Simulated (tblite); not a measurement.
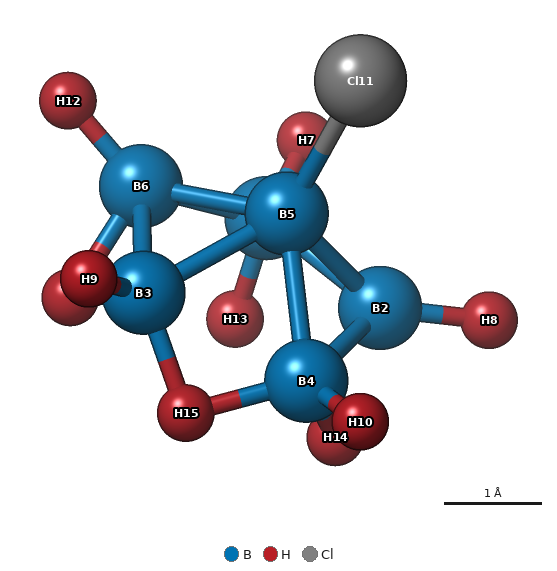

Figure 1. The starting structure (ball-and-stick view, seen at a tilt; atoms are numbered from 1 in the order of the input). Bond lengths as drawn: B–B 1.68 to 1.88 Å, B–Cl 1.82 Å and B–H 1.17 to 1.42 Å.

# Saddle-point search, with input and output: B$_{6}$H$_{9}$Cl

B$_{6}$H$_{9}$Cl (nido-B6H10 (Cl for H, site d on B)), computed with GFN2-xTB saddle search (eigenvector following) and harmonic vibrations, gas phase (tblite 0.8.0).

## The program's output
```
step      E/eV     max force
  0    -448.35829   0.0255
  1    -448.35898   0.0030
lowest wavenumbers (cm-1): -158.2 196.9 206.6 285.8 291.9 329.4
```

## Trajectory as extended XYZ (Å, eV, eV/Å), 2 frames, from step=0 to step=1
```
16
Properties=species:S:1:pos:R:3:forces:R:3 step=0 energy=-448.35829
B    -0.9899   -1.2200    0.0300    0.0020   0.0050  -0.0100
B    -0.9715    0.1178    1.1346    0.0070  -0.0010   0.0010
B     0.9857    0.5249   -0.9661   -0.0020  -0.0040  -0.0030
B     0.0602    1.4060    0.4781   -0.0060   0.0000   0.0000
B     0.5754   -0.3140    0.5487   -0.0040   0.0000  -0.0040
B     0.3270   -1.1235   -1.0054   -0.0030   0.0110   0.0090
H    -1.3524   -2.2589    0.4541   -0.0030   0.0000  -0.0040
H    -1.5127    0.2028    2.1657    0.0140  -0.0040   0.0090
H     2.0537    0.8554   -1.3224    0.0030   0.0010  -0.0090
H     0.5283    2.2893    1.0925   -0.0010   0.0070   0.0020
Cl    1.8084   -0.9888    1.7055   -0.0100  -0.0060   0.0010
H     0.9171   -1.9606   -1.5713    0.0240  -0.0050   0.0070
H    -1.8095   -0.5806   -0.5669   -0.0230   0.0010   0.0010
H    -1.1879    1.4148    0.4830   -0.0020   0.0050   0.0020
H     0.2772    1.6321   -0.7843    0.0020  -0.0040   0.0030
H     0.2909    0.0032   -1.8758    0.0020  -0.0050  -0.0030
16
Properties=species:S:1:pos:R:3:forces:R:3 step=1 energy=-448.35898
B    -0.9942   -1.2163    0.0235    0.0000   0.0000   0.0000
B    -0.9677    0.1175    1.1375   -0.0010   0.0000   0.0010
B     0.9856    0.5249   -0.9687    0.0000   0.0000   0.0000
B     0.0575    1.4082    0.4780    0.0000   0.0000   0.0000
B     0.5737   -0.3133    0.5468    0.0000   0.0000   0.0000
B     0.3296   -1.1232   -1.0049    0.0010  -0.0020  -0.0010
H    -1.3561   -2.2558    0.4476    0.0000   0.0000   0.0000
H    -1.4987    0.1974    2.1742    0.0010   0.0000  -0.0010
H     2.0524    0.8594   -1.3255    0.0000   0.0000   0.0000
H     0.5287    2.2931    1.0884    0.0000   0.0000   0.0000
Cl    1.7998   -0.9964    1.7055    0.0000   0.0000   0.0000
H     0.9312   -1.9616   -1.5580   -0.0020   0.0020   0.0010
H    -1.8195   -0.5784   -0.5681    0.0000   0.0000   0.0000
H    -1.1900    1.4188    0.4893    0.0000   0.0000   0.0000
H     0.2720    1.6279   -0.7860    0.0000   0.0000   0.0000
H     0.2957   -0.0023   -1.8797    0.0000   0.0000   0.0000
```

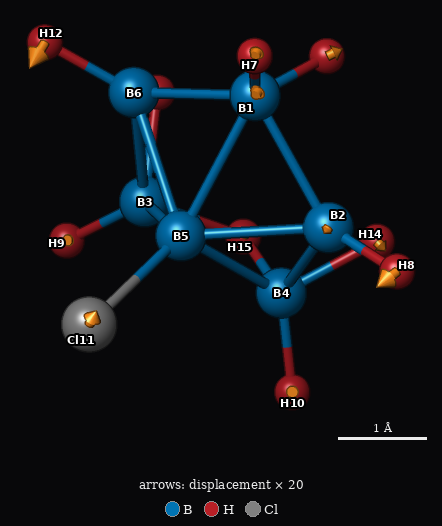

Figure 2. The starting structure with the displacements as orange arrows, magnified 20 times (ball-and-stick view, seen at a tilt). The two geometries are laid on each other by the best rigid fit. Over 1 geometry step the energy falls by 0.001 eV. The largest force component goes from 0.024 to 0.002 eV/Å. The largest move after the best rigid fit is that of H12, 0.019 Å. Largest moves by element: H 0.019 Å, Cl 0.011 Å, B 0.009 Å. (Atoms are counted from 1 in the order of the input.)

This output came from the following input.

## The input
```
{"job": {"xc": "GFN2-xTB", "basis": "xTB", "kind": "saddle"}, "charge": 0, "multiplicity": 1}
B     -0.989922    -1.219972     0.029982
B     -0.971520     0.117814     1.134609
B      0.985700     0.524950    -0.966109
B      0.060236     1.405974     0.478074
B      0.575432    -0.314000     0.548696
B      0.326999    -1.123526    -1.005388
H     -1.352418    -2.258887     0.454130
H     -1.512684     0.202825     2.165669
H      2.053656     0.855431    -1.322416
H      0.528311     2.289323     1.092492
Cl     1.808447    -0.988789     1.705528
H      0.917147    -1.960565    -1.571300
H     -1.809511    -0.580645    -0.566868
H     -1.187912     1.414787     0.483037
H      0.277161     1.632065    -0.784337
H      0.290878     0.003214    -1.875798
```

The first line tells a small driver script what to run in tblite; the rest is the geometry in Å.

Launch command:
```bash
OMP_NUM_THREADS=1 python <driver script> task.json out
```

## Results in brief

```json
{"quantity": "outcome", "value": "converged"}
{"quantity": "total energy", "value": "−448.3590 eV"}
{"quantity": "point group", "value": "C1"}
{"quantity": "hardware", "value": "1 CPU thread, shared host"}
{"quantity": "wall time", "value": "1.4 s"}
{"quantity": "peak memory", "value": "0.18 GiB"}
```

Hardware: one thread of Arm Neoverse V2. The machine was shared with other jobs.
